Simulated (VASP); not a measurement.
Geometry relaxation, with input and output: MgO2 (part 1 of 2)

MgO2 (I4/mcm, 6 atoms in the cell), computed with Kohn-Sham DFT of a periodic cell, PBEsol, VASP PAW PBE potentials, recommended, no spin polarisation (VASP 6.6.1).

The structure was built on a prototype by a generator; it need not be a known phase. It belongs to a series of runs on one base structure; here: relaxed at 130 GPa.

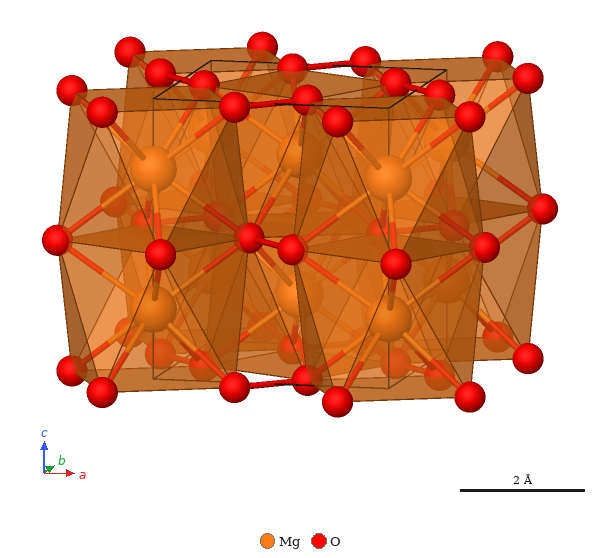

Figure 1. The structure as given in the input (polyhedral view of the cell 2 times as large as that of the calculation, set on its symmetry axes, seen slightly off an axis; polyhedra are completed across the faces of the cell). An atom can appear more than once, as a periodic image.

## Key numbers

| quantity | value |
| --- | --- |
| outcome | converged |
| space group (tolerance 0.01 Å) | I4/mcm (140) |
| electrons treated | 28 |
| free energy | −28.9834 eV |
| gap on the k-point mesh | 3.94 eV |
| pressure | 130.05 GPa |
| final volume | 35.30 Å³ |
| largest force (length of the vector) at the end | 0.001 eV/Å |
| final cell | a = 3.600 Å, b = 3.600 Å, c = 3.600 Å, α = 114.00°, β = 114.00°, γ = 100.74° |
| hardware | 1 thread of Intel Xeon @ 2.50GHz (Skylake/Cascade Lake), 96 GiB of memory available, shared host |
| wall time | 1.8 min |
| peak memory | 0.2 GiB |

## Notes

The cell was relaxed to the target pressure of the input; what is minimised is then the enthalpy E + pV.

## INCAR
```
SYSTEM = MgO2
PREC = Accurate
ENCUT = 600
EDIFF = 1E-6
ISMEAR = 0
SIGMA = 0.1
LREAL = .False.
LASPH = .True.
NELM = 100
ALGO = Normal
ISIF = 3
LWAVE = .False.
LCHARG = .False.
GGA = PS
IBRION = 2
NSW = 80
EDIFFG = -0.05
PSTRESS = 1300.0
```

## KPOINTS
```
Automatic mesh
0
Gamma
  8 8 8
  0 0 0
```

## POSCAR
```
MgO2
1.0
   -1.9588190431      1.9588190431      2.2949233083
    1.9588190431     -1.9588190431      2.2949233083
    1.9588190431      1.9588190431     -2.2949233083
Mg O
2 4
Direct
    0.2500000000      0.2500000000      0.0000000000
    0.7500000000      0.7500000000      0.0000000000
    0.1240557943      0.6240557943      0.7481115886
    0.6240557943      0.8759442057      0.5000000000
    0.8759442057      0.3759442057      0.2518884114
    0.3759442057      0.1240557943      0.5000000000
```

Command:
```bash
cat potpaw_PBE.64/Mg/POTCAR potpaw_PBE.64/O/POTCAR > POTCAR
mpirun -np 1 vasp_std > vasp.out
```

## OSZICAR
```
N       E                     dE             d eps       ncg     rms          rms(c)
DAV:   1     0.189890288337E+03    0.18989E+03   -0.17987E+04  2124   0.173E+03
DAV:   2    -0.256638785500E+02   -0.21555E+03   -0.21105E+03  2990   0.361E+02
DAV:   3    -0.317891237718E+02   -0.61252E+01   -0.61133E+01  2406   0.661E+01
DAV:   4    -0.318190811251E+02   -0.29957E-01   -0.29951E-01  2740   0.493E+00
DAV:   5    -0.318191936005E+02   -0.11248E-03   -0.11247E-03  2416   0.265E-01    0.123E+01
DAV:   6    -0.293626810628E+02    0.24565E+01   -0.46521E+00  2310   0.174E+01    0.558E+00
DAV:   7    -0.289483690276E+02    0.41431E+00   -0.93328E-01  2358   0.847E+00    0.203E+00
DAV:   8    -0.289186426333E+02    0.29726E-01   -0.93041E-02  2366   0.294E+00    0.334E-01
DAV:   9    -0.289180440981E+02    0.59854E-03   -0.11895E-02  2314   0.920E-01    0.131E-01
DAV:  10    -0.289178420071E+02    0.20209E-03   -0.14272E-03  2356   0.310E-01    0.266E-02
DAV:  11    -0.289178388218E+02    0.31853E-05   -0.23104E-05  2464   0.489E-02    0.963E-03
DAV:  12    -0.289178376636E+02    0.11582E-05   -0.85032E-06  2344   0.241E-02    0.137E-03
DAV:  13    -0.289178377059E+02   -0.42352E-07   -0.28574E-07  1304   0.486E-03
   1 F= -.33867026E+00 E0= -.33867026E+00  d E =-.338670E+00
       N       E                     dE             d eps       ncg     rms          rms(c)
DAV:   1    -0.291638312174E+02   -0.24599E+00   -0.43769E+00  2124   0.186E+01    0.548E-01
DAV:   2    -0.291706403328E+02   -0.68091E-02   -0.99726E-02  2364   0.253E+00    0.345E-01
DAV:   3    -0.291696709492E+02    0.96938E-03   -0.26183E-03  2338   0.428E-01    0.114E-01
DAV:   4    -0.291696072891E+02    0.63660E-04   -0.13193E-04  2436   0.116E-01    0.510E-02
DAV:   5    -0.291695988952E+02    0.83938E-05   -0.29969E-05  2478   0.529E-02    0.904E-03
DAV:   6    -0.291695974022E+02    0.14930E-05   -0.48958E-06  2284   0.212E-02    0.160E-03
DAV:   7    -0.291695973455E+02    0.56679E-07   -0.25042E-07  1234   0.392E-03
   2 F= -.31791587E+00 E0= -.31791587E+00  d E =0.207544E-01
       N       E                     dE             d eps       ncg     rms          rms(c)
DAV:   1    -0.289802140718E+02    0.18938E+00   -0.25729E+00  2124   0.143E+01    0.440E-01
DAV:   2    -0.289839614847E+02   -0.37474E-02   -0.59159E-02  2370   0.199E+00    0.265E-01
DAV:   3    -0.289834094440E+02    0.55204E-03   -0.11674E-03  2342   0.297E-01    0.980E-02
DAV:   4    -0.289833593889E+02    0.50055E-04   -0.97813E-05  2570   0.995E-02    0.340E-02
DAV:   5    -0.289833560485E+02    0.33405E-05   -0.13782E-05  2458   0.369E-02    0.635E-03
DAV:   6    -0.289833556834E+02    0.36505E-06   -0.13145E-06  1286   0.123E-02
   3 F= -.34092259E+00 E0= -.34092259E+00  d E =-.225233E-02
```

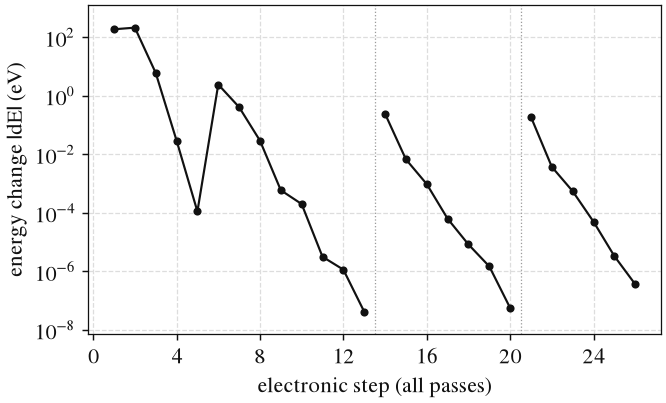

Figure 2. Convergence of the self-consistent field: energy change |dE| against the electronic step. Each stretch between dotted lines is the SCF of one geometry step of a relaxation. The 3 ionic steps take 6 to 13 electronic steps each. The density is held fixed in the first few steps, and dE rises again when its update begins.

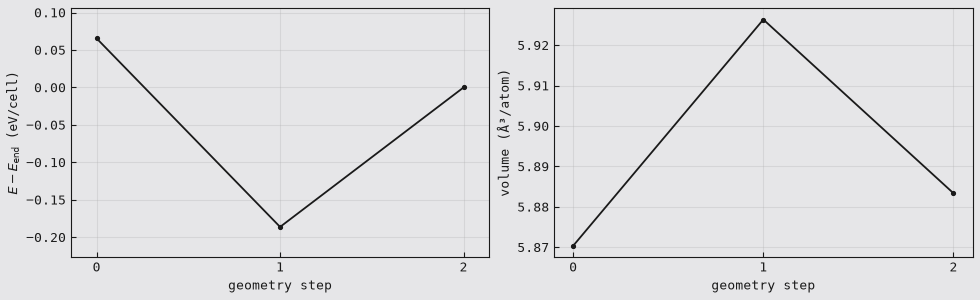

Figure 3. Progress of the relaxation, step by step (steps are counted from 0). No atom moves by more than 0.005 Å relative to the cell. The volume changes by +0.2 %, with a = b 3.918 → 3.921 Å (+0.1 %), c 4.590 → 4.592 Å (0.0 %). Among the contacts that change: O3–O5 1.375 → 1.382 Å. The space group stays I4/mcm (No. 140). After 2 geometry steps the energy has fallen by 65.5 meV per cell of the calculation. Largest force component: 0.2 eV/Å at the start, 0.00042 eV/Å at the end. (Atoms are counted from 1 in the order of the input.)

## Parts of OUTCAR
```
SYSTEM = MgO2
   PREC = Accurate
   ENCUT = 600
   EDIFF = 1E-6
   ISMEAR = 0
   LREAL = .False.
   LASPH = .True.
   NELM = 100
   ISIF = 3
   GGA = PS
   IBRION = 2
   NSW = 80
   EDIFFG = -0.05
   PSTRESS = 1300.0

 ion  position               nearest neighbor table
   1  0.250  0.250  0.000-   3 1.93   5 1.93   6 1.93   6 1.93   5 1.93   4 1.93   3 1.93   4 1.93
                             2 2.29   2 2.29   4 2.74   5 2.74   6 2.74   4 2.74   5 2.74   3 2.74
   2  0.750  0.750  0.000-   3 1.93   4 1.93   5 1.93   4 1.93   6 1.93   5 1.93   6 1.93   3 1.93
                             1 2.29   1 2.29   4 2.74   5 2.74   6 2.74   4 2.74   3 2.74   3 2.74
   3  0.124  0.624  0.748-   5 1.37   2 1.93   1 1.93   1 1.93   2 1.93   1 2.74   2 2.74   2 2.74
                             1 2.74
   4  0.624  0.876  0.500-   6 1.37   2 1.93   2 1.93   1 1.93   1 1.93   1 2.74   2 2.74   1 2.74
                             2 2.74
   5  0.876  0.376  0.252-   3 1.37   2 1.93   1 1.93   2 1.93   1 1.93   1 2.74   1 2.74   2 2.74
                             2 2.74
   6  0.376  0.124  0.500-   4 1.37   1 1.93   1 1.93   2 1.93   2 1.93   2 2.74   2 2.74   1 2.74
                             1 2.74

  LATTYP: Found a body centered tetragonal cell.
 ALAT       =     3.9176380862
 C/A-ratio  =     1.1715851530

  Lattice vectors:

 A1 = (  -1.9588190431,   1.9588190431,   2.2949233083)
 A2 = (   1.9588190431,  -1.9588190431,   2.2949233083)
 A3 = (   1.9588190431,   1.9588190431,  -2.2949233083)

Analysis of symmetry for initial positions (statically):
=====================================================================
 Subroutine PRICEL returns:
 Original cell was already a primitive cell.

 Routine SETGRP: Setting up the symmetry group for a
 body centered tetragonal supercell.

 Subroutine GETGRP returns: Found 16 space group operations
 (whereof  8 operations were pure point group operations)
 out of a pool of 16 trial point group operations.

The static configuration has the point symmetry C_4h.
 The point group associated with its full space group is D_4h.

Analysis of symmetry for dynamics (positions and initial velocities):
=====================================================================
 Subroutine PRICEL returns:
 Original cell was already a primitive cell.

 Routine SETGRP: Setting up the symmetry group for a
 body centered tetragonal supercell.

 Subroutine GETGRP returns: Found 16 space group operations
 (whereof  8 operations were pure point group operations)
 out of a pool of 16 trial point group operations.

The dynamic configuration has the point symmetry C_4h.
 The point group associated with its full space group is D_4h.

 Subroutine INISYM returns: Found 16 space group operations
 (whereof  8 operations are pure point group operations),
 and found     1 'primitive' translations

----------------------------------------------------------------------------------------

                                     Primitive cell

  volume of cell :      35.2222

  direct lattice vectors                    reciprocal lattice vectors
    -1.958819043  1.958819043  2.294923308     0.000000000  0.255255840  0.217872204
     1.958819043 -1.958819043  2.294923308     0.255255840  0.000000000  0.217872204
     1.958819043  1.958819043 -2.294923308     0.255255840  0.255255840  0.000000000

  length of vectors
     3.597306920  3.597306920  3.597306920     0.335594757  0.335594757  0.360986271

  position of ions in fractional coordinates (direct lattice)
     0.250000000  0.250000000  0.000000000
     0.750000000  0.750000000  0.000000000
     0.124055794  0.624055794  0.748111589
     0.624055794  0.875944206  0.500000000
     0.875944206  0.375944206  0.251888411
     0.375944206  0.124055794  0.500000000

  ion indices of the primitive-cell ions
   primitive index   ion index
                 1           1
                 2           2
                 3           3
                 4           4
                 5           5
                 6           6

----------------------------------------------------------------------------------------

 KPOINTS: Automatic mesh

Automatic generation of k-mesh.
 Grid dimensions read from file:
 generate k-points for:    8    8    8

 Generating k-lattice:

  Cartesian coordinates                     Fractional coordinates (reciprocal lattice)
     0.000000000  0.031906980  0.027234026     0.125000000  0.000000000  0.000000000
     0.031906980  0.000000000  0.027234026     0.000000000  0.125000000  0.000000000
     0.031906980  0.031906980  0.000000000     0.000000000  0.000000000  0.125000000

  Length of vectors
     0.041949345  0.041949345  0.045123284

  Shift w.r.t. Gamma in fractional coordinates (k-lattice)
     0.000000000  0.000000000  0.000000000

 Subroutine IBZKPT returns following result:
 ===========================================

 Found     59 irreducible k-points:

 Following reciprocal coordinates:
            Coordinates               Weight
  0.000000  0.000000  0.000000      1.000000
  0.125000 -0.000000  0.000000      8.000000
  0.250000 -0.000000  0.000000      8.000000
  0.375000 -0.000000  0.000000      8.000000
  0.500000 -0.000000  0.000000      4.000000
  0.125000  0.125000  0.000000      8.000000
  0.250000  0.125000  0.000000     16.000000
  0.375000  0.125000  0.000000     16.000000
  0.500000  0.125000  0.000000     16.000000
 -0.375000  0.125000 -0.000000     16.000000
 -0.250000  0.125000 -0.000000     16.000000
 -0.125000  0.125000  0.000000      4.000000
  0.250000  0.250000  0.000000      8.000000
  0.375000  0.250000  0.000000     16.000000
  0.500000  0.250000  0.000000     16.000000
 -0.375000  0.250000 -0.000000     16.000000
 -0.250000  0.250000  0.000000      4.000000
  0.375000  0.375000  0.000000      8.000000
  0.500000  0.375000  0.000000     16.000000
 -0.375000  0.375000  0.000000      4.000000
  0.500000  0.500000  0.000000      2.000000
  0.125000  0.125000  0.125000      8.000000
  0.250000  0.125000  0.125000     16.000000
  0.375000  0.125000  0.125000      8.000000
 [... further k-points ...]
   k-points           NKPTS =     59   k-points in BZ     NKDIM =     59   number of bands    NBANDS=     18
   number of dos      NEDOS =    301   number of ions     NIONS =      6
   total plane-waves  NPLWV =  27000
   dimension x,y,z NGX =    30 NGY =   30 NGZ =   30
   dimension x,y,z NGXF=    60 NGYF=   60 NGZF=   60
   ions per type =               2   4
   NGX,Y,Z   is equivalent  to a cutoff of  13.86, 13.86, 13.86 a.u.
   NGXF,Y,Z  is equivalent  to a cutoff of  27.73, 27.73, 27.73 a.u.
 SYSTEM =  MgO2
   PREC   = accura    normal or accurate (medium, high low for compatibility)
   ISTART =      0    job   : 0-new  1-cont  2-samecut
   ICHARG =      2    charge: 1-file 2-atom 10-const
   ISPIN  =      1    spin polarized calculation?
   LNONCOLLINEAR =      F non collinear calculations
   LSORBIT =      F    spin-orbit coupling
   LASPH  =      T    aspherical Exc in radial PAW
   ENCUT  =  600.0 eV  44.10 Ry    6.64 a.u.   7.18  7.18  7.18*2*pi/ulx,y,z
   NELM   =    100;   NELMIN=  2; NELMDL= -5     # of ELM steps
   EDIFF  = 0.1E-05   stopping-criterion for ELM
   LREAL  =      F    real-space projection
   EDIFFG = -.5E-01   stopping-criterion for IOM
   NSW    =     80    number of steps for IOM
   IBRION =      2    ionic relax: 0-MD 1-quasi-New 2-CG
   NFREE  =      1    steps in history (QN), initial steepest desc. (CG)
   ISIF   =      3    stress and relaxation
   ISYM   =      2    0-nonsym 1-usesym 2-fastsym
   POTIM  = 0.5000    time-step for ionic-motion
   TEBEG  =    0.0;   TEEND  =   0.0 temperature during run
   PSTRESS= 1300.0 pullay stress
   NELECT =      28.0000    total number of electrons
   NUPDOWN=      -1.0000    fix difference up-down
   EMIN   =  10.00;   EMAX   =-10.00  energy-range for DOS
   EFERMI =   0.00;   METHOD = LEGACY
   ISMEAR =     0;   SIGMA  =   0.10  broadening in eV -4-tet -1-fermi 0-gaus
   EFERMI_NEDOS =   21; number of points for ismear=-14 and -15
   IALGO  =     38    algorithm
   IMIX   =      4    mixing-type and parameters
     AMIX     =   0.40;   BMIX     =  1.00
     AMIX_MAG =   1.60;   BMIX_MAG =  1.00
  volume/ion in A,a.u.               =       5.87        39.62
  Fermi-wavevector in a.u.,A,eV,Ry     =   1.516545  2.865854 31.292149  2.299908
  Thomas-Fermi vector in A             =   2.625920
   LORBIT       =      0    0 simple, 1 ext, 2 COOP (PROOUT), +10 PAW based schemes
   GGA     = PS    functional components
   LHFCALC =     F    Hartree Fock is set to
   AEXX    =    0.0000 exact exchange contribution
   IVDW    =     0    specifies the selected vdW correction
   LEPSILON=     F    determine dielectric tensor
   LRPA    =     F    only Hartree local field effects (RPA)
 conjugate gradient relaxation of ions
 non-spin polarized calculation
 Gauss-broadening in eV      SIGMA  =   0.10
  energy-cutoff  :      600.00
  volume of cell :       35.22
 maximum number of plane-waves:      1189
 NGX is ok and might be reduce to    30
   NGX = 15   NGY = 15   NGZ = 15

--------------------------------------- Ionic step        1  -------------------------------------------

 number of electron      27.9999999 magnetization

 Free energy of the ion-electron system (eV)
  ---------------------------------------------------
  ext. energy  EPLUGINS =         0.00000000
  ---------------------------------------------------
  free energy    TOTEN  =       -28.91783771 eV

  energy without entropy =      -28.91783771  energy(sigma->0) =      -28.91783771

------------------------ aborting loop because EDIFF is reached ----------------------------------------

  FORCE on cell =-STRESS in cart. coord.  units (eV):
  Direction    XX          YY          ZZ          XY          YZ          ZX
  --------------------------------------------------------------------------------------
  -------------------------------------------------------------------------------------
  Total       29.0496073     29.0496073     28.8206091      0.0000000     -0.0000000     -0.0000000
  in kB     1321.3992180   1321.3992180   1310.9826190      0.0000000     -0.0000000     -0.0000000
  external PRESSURE =      17.9270183 kB  Pullay stress =    1300.0000000 kB

 VOLUME and BASIS-vectors are now :
 -----------------------------------------------------------------------------
  energy-cutoff  :      600.00
  volume of cell :       35.22
      direct lattice vectors                 reciprocal lattice vectors
    -1.958819043  1.958819043  2.294923308     0.000000000  0.255255840  0.217872204
     1.958819043 -1.958819043  2.294923308     0.255255840  0.000000000  0.217872204
     1.958819043  1.958819043 -2.294923308     0.255255840  0.255255840  0.000000000

 POSITION                                       TOTAL-FORCE (eV/Angst)
```
